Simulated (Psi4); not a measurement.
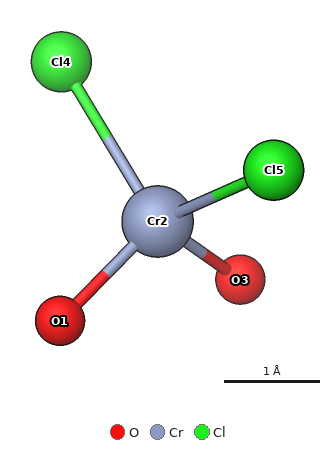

Figure 1. The starting structure (ball-and-stick view, seen at a tilt; atoms are numbered from 1 in the order of the input). Sticks mark near contacts.

Run report: CrCl₂O₂, molecular dynamics (part 1 of 2)

CrCl₂O₂, computed with B3LYP/def2-SVP, RKS (Psi4 1.11).

The geometry comes from this level: PBE0-D4/def2-TZVP.

## Input (run.py)
```python
import numpy as np
from ase.calculators.psi4 import Psi4
from ase.io import read
from ase import units
from ase.md.velocitydistribution import MaxwellBoltzmannDistribution, Stationary
from ase.md.verlet import VelocityVerlet

atoms = read('cl2cro2.xyz')
calc = Psi4(atoms=atoms, method='b3lyp', basis='def2-SVP', memory='1600MB', num_threads=1, charge=0, multiplicity=1, label='calc')
atoms.calc = calc

MaxwellBoltzmannDistribution(atoms, temperature_K=1000.0, rng=np.random.default_rng(193))
Stationary(atoms)
dyn = VelocityVerlet(atoms, 0.25 * units.fs)
def show():
    ep, ek = atoms.get_potential_energy(), atoms.get_kinetic_energy()
    print(f'step {dyn.nsteps:3d}  Epot {ep:14.6f}  Ekin {ek:9.6f}  Etot {ep + ek:14.6f} eV  T {atoms.get_temperature():7.1f} K')
dyn.attach(show)
dyn.run(15)
```

## File cl2cro2.xyz
```
5
Cl2CrO2
O      0.374570    -0.043450     1.565000
Cr     0.078670    -0.072270     0.057880
O      0.938460    -1.162700    -0.599050
Cl    -1.956170    -0.516920    -0.242370
Cl     0.564460     1.795340    -0.781470
```

Launch command:
```bash
python run.py
```

## Log
```
gradient() will perform analytic gradient computation.

   => Loading Basis Set <=

    Name: DEF2-SVP
    Role: ORBITAL
    Keyword: BASIS

         ---------------------------------------------------------
                                   SCF
                              RKS Reference
                        1 Threads,   1525 MiB Core
         ---------------------------------------------------------

  ==> Geometry <==

    Molecular point group: c1
    Full point group: C1

    Geometry (in Angstrom), charge = 0, multiplicity = 1:

       Center              X                  Y                   Z               Mass
    ------------   -----------------  -----------------  -----------------  -----------------
         O            0.517418171366    -0.184188131907     1.687348831235    15.994914619570
         CR           0.226479277743    -0.220681456158     0.175570835918    51.940506230000
         O            1.123557957137    -1.244549633744    -0.455635114067    15.994914619570
         CL          -1.802927361189    -0.654807359904    -0.140847038593    34.968852682000
         CL           0.715939413646     1.636104785811    -0.683326236428    34.968852682000

  Running in c1 symmetry.

  Rotational constants: A =      0.10896  B =      0.06572  C =      0.05367 [cm^-1]
  Rotational constants: A =   3266.59908  B =   1970.14101  C =   1609.03017 [MHz]
  Nuclear repulsion =  493.981041208110980

  Charge       = 0
  Multiplicity = 1
  Electrons    = 74
  Nalpha       = 37
  Nbeta        = 37

  ==> Algorithm <==

  SCF Algorithm Type is DF.
  DIIS enabled.
  MOM disabled.
  Fractional occupation disabled.
  Guess Type is SAD.
  Energy threshold   = 1.00e-08
  Density threshold  = 1.00e-08
  Integral threshold = 1.00e-12

  ==> Primary Basis <==

  Basis Set: DEF2-SVP
    Blend: DEF2-SVP
    Number of shells: 39
    Number of basis functions: 95
    Number of Cartesian functions: 104
    Spherical Harmonics?: true
    Max angular momentum: 3

  ==> DFT Potential <==

   => LibXC <=

    Version 7.1.2

   => Composite Functional: B3LYP <=

    B3LYP Hyb-GGA Exchange-Correlation Functional

    Deriv               =              1
    GGA                 =           TRUE
    Meta                =          FALSE

    Exchange Hybrid     =           TRUE
    MP2 Hybrid          =          FALSE

   => Exchange Functionals <=

    0.0800   Slater exchange
    0.7200         Becke 88

   => Exact (HF) Exchange <=

    0.2000               HF

   => Correlation Functionals <=

    0.1900   Vosko, Wilk & Nusair (VWN5_RPA)
    0.8100   Lee, Yang & Parr

   => LibXC Density Thresholds  <==

    XC_HYB_GGA_XC_B3LYP:  1.00E-15

   => Molecular Quadrature <=

    Radial Scheme          =       TREUTLER
    Pruning Scheme         =           NONE
    Nuclear Scheme         =       TREUTLER

    Blocking Scheme        =         OCTREE
    BS radius alpha        =              1
    Pruning alpha          =              1
    Radial Points          =             75
    Spherical Points       =            302
    Total Points           =         108910
    Total Blocks           =            918
    Max Points             =            256
    Max Functions          =             91
    Weights Tolerance      =       1.00E-15

   => Loading Basis Set <=

    Name: (DEF2-SVP AUX)
    Role: JKFIT
    Keyword: DF_BASIS_SCF

  ==> Integral Setup <==

  DFHelper Memory: AOs need 0.050 GiB; user supplied 0.908 GiB.
  SCF_SUBTYPE=INCORE selected. In-core MEM_DF algorithm will be used.
  Using in-core AOs.

  ==> MemDFJK: Density-Fitted J/K Matrices <==

    J tasked:                   Yes
    K tasked:                   Yes
    wK tasked:                   No
    Memory [MiB]:               930
    Algorithm:                 Core
    Schwarz Cutoff:           1E-12
    Mask sparsity (%):       2.7922
    Fitting Condition:        1E-10

   => Auxiliary Basis Set <=

  Basis Set: (DEF2-SVP AUX)
    Blend: DEF2-UNIVERSAL-JKFIT
    Number of shells: 184
    Number of basis functions: 674
    Number of Cartesian functions: 873
    Spherical Harmonics?: true
    Max angular momentum: 6

  Cached 100.0% of DFT collocation blocks in 0.209 [GiB].

  Minimum eigenvalue in the overlap matrix is 1.5241741552E-02.
  Reciprocal condition number of the overlap matrix is 4.2601481845E-03.
    Using symmetric orthogonalization.

  ==> Pre-Iterations <==

  SCF Guess: Superposition of Atomic Densities via on-the-fly atomic UHF (no occupation information).

   -------------------------
    Irrep   Nso     Nmo
   -------------------------
     A         95      95
   -------------------------
    Total      95      95
   -------------------------

  ==> Iterations <==

                           Total Energy        Delta E     RMS |[F,P]|

   @DF-RKS iter SAD: -2114.44160299980922   -2.11444e+03   0.00000e+00
   @DF-RKS iter   1: -2111.58098428813128    2.86062e+00   3.15942e-02 DIIS/ADIIS
   @DF-RKS iter   2: -2091.78222178658689    1.97988e+01   6.44387e-02 DIIS/ADIIS
   @DF-RKS iter   3: -2111.92293136999297   -2.01407e+01   2.32292e-02 DIIS/ADIIS
   @DF-RKS iter   4: -2102.26477407061930    9.65816e+00   5.22225e-02 DIIS/ADIIS
   @DF-RKS iter   5: -2113.94099332074165   -1.16762e+01   1.90366e-02 DIIS/ADIIS
   @DF-RKS iter   6: -2112.82179807788498    1.11920e+00   2.78055e-02 DIIS/ADIIS
   @DF-RKS iter   7: -2113.34978212128135   -5.27984e-01   2.38865e-02 DIIS/ADIIS
   @DF-RKS iter   8: -2114.79177373910261   -1.44199e+00   5.76636e-03 DIIS/ADIIS
   @DF-RKS iter   9: -2114.88909365820791   -9.73199e-02   1.38359e-03 DIIS/ADIIS
   @DF-RKS iter  10: -2114.89450534217212   -5.41168e-03   3.07411e-04 DIIS/ADIIS
   @DF-RKS iter  11: -2114.89482979709283   -3.24455e-04   7.60198e-05 DIIS
   @DF-RKS iter  12: -2114.89485884948272   -2.90524e-05   3.56232e-05 DIIS
   @DF-RKS iter  13: -2114.89486400072792   -5.15125e-06   1.59728e-05 DIIS
   @DF-RKS iter  14: -2114.89486481830318   -8.17575e-07   1.81882e-06 DIIS
   @DF-RKS iter  15: -2114.89486483996870   -2.16655e-08   6.23414e-07 DIIS
   @DF-RKS iter  16: -2114.89486484188274   -1.91403e-09   1.60381e-07 DIIS
   @DF-RKS iter  17: -2114.89486484200052   -1.17780e-10   3.40919e-08 DIIS
   @DF-RKS iter  18: -2114.89486484200688   -6.36646e-12   9.01537e-09 DIIS
  Energy and wave function converged.

  ==> Post-Iterations <==

   Electrons on quadrature grid:
      Ntotal   =   74.0000136505 ; deviation = 1.365e-05

    Orbital Energies [Eh]
    ---------------------

    Doubly Occupied:

       1A   -215.988499     2A   -101.537912     3A   -101.536577
       4A    -24.975149     5A    -21.274183     6A    -21.272749
       7A    -21.272575     8A    -19.236811     9A    -19.228495
      10A     -9.493464    11A     -9.492054    12A     -7.259204
      13A     -7.257963    14A     -7.254739    15A     -7.253242
      16A     -7.253045    17A     -7.251570    18A     -3.079958
      19A     -2.039837    20A     -2.028014    21A     -2.014565
      22A     -0.979299    23A     -0.962969    24A     -0.843538
      25A     -0.837214    26A     -0.501181    27A     -0.493428
      28A     -0.476674    29A     -0.459555    30A     -0.451343
      31A     -0.419894    32A     -0.404149    33A     -0.383586
      34A     -0.379305    35A     -0.348840    36A     -0.344982
      37A     -0.342595

    Virtual:

      38A     -0.189552    39A     -0.164110    40A     -0.153089
      41A     -0.105826    42A     -0.075286    43A      0.004017
      44A      0.184872    45A      0.205565    46A      0.211640
      47A      0.237054    48A      0.480936    49A      0.489629
      50A      0.500122    51A      0.516064    52A      0.561607
      53A      0.568495    54A      0.584706    55A      0.732113
      56A      0.735073    57A      0.738850    58A      0.739772
      59A      0.740875    60A      0.799885    61A      0.803877
      62A      0.809595    63A      0.840963    64A      0.916649
      65A      0.927399    66A      0.948650    67A      0.960671
      68A      0.971580    69A      0.980776    70A      1.038955
      71A      1.054171    72A      1.084047    73A      1.088137
      74A      1.103953    75A      1.235025    76A      1.363856
      77A      1.377203    78A      1.384751    79A      2.215725
      80A      2.326032    81A      2.367783    82A      2.461366
      83A      2.548594    84A      2.579027    85A      2.590929
      86A      2.609802    87A      2.610688    88A      2.645667
      89A      2.897129    90A      3.041239    91A      3.094218
      92A      3.219250    93A      3.306240    94A      3.319786
      95A      3.373427

    Final Occupation by Irrep:
              A
    DOCC [    37 ]
    NA   [    37 ]
    NB   [    37 ]

  @DF-RKS Final Energy: -2114.89486484200688

   => Energetics <=

    Nuclear Repulsion Energy =            493.9810412081109803
    One-Electron Energy =               -3894.6213458271017771
    Two-Electron Energy =                1384.1576133531843880
    DFT Exchange-Correlation Energy =     -98.4121735762006864
    Empirical Dispersion Energy =           0.0000000000000000
    VV10 Nonlocal Energy =                  0.0000000000000000
    Total Energy =                      -2114.8948648420068821

Computation Completed

Properties will be evaluated at   0.000000,   0.000000,   0.000000 [a0]

Properties computed using the SCF density matrix

 Multipole Moments:

 ------------------------------------------------------------------------------------
     Multipole            Electronic (a.u.)      Nuclear  (a.u.)        Total (a.u.)
 ------------------------------------------------------------------------------------

 L = 1.  Multiply by 2.5417464519 to convert [e a0] to [Debye]
 Dipole X            :         -0.3333380            0.1597132           -0.1736248
 Dipole Y            :          0.1835953           -0.0835275            0.1000678
 Dipole Z            :         -0.2819122            0.1067017           -0.1752104
 Magnitude           :                                                    0.2661913

 ------------------------------------------------------------------------------------

	total time  =          5 seconds =       0.08 minutes

         ------------------------------------------------------------
                                   SCF GRAD
         ------------------------------------------------------------

  ==> Geometry <==

    Molecular point group: c1
    Full point group: C1

    Geometry (in Angstrom), charge = 0, multiplicity = 1:
```

Run time: the Psi4 run behind this (5 atoms in its input) took 2.1 min (wall time) on one thread of Intel Xeon at 2.6 GHz (Ice Lake). The host was shared with other jobs, which can slow a run.
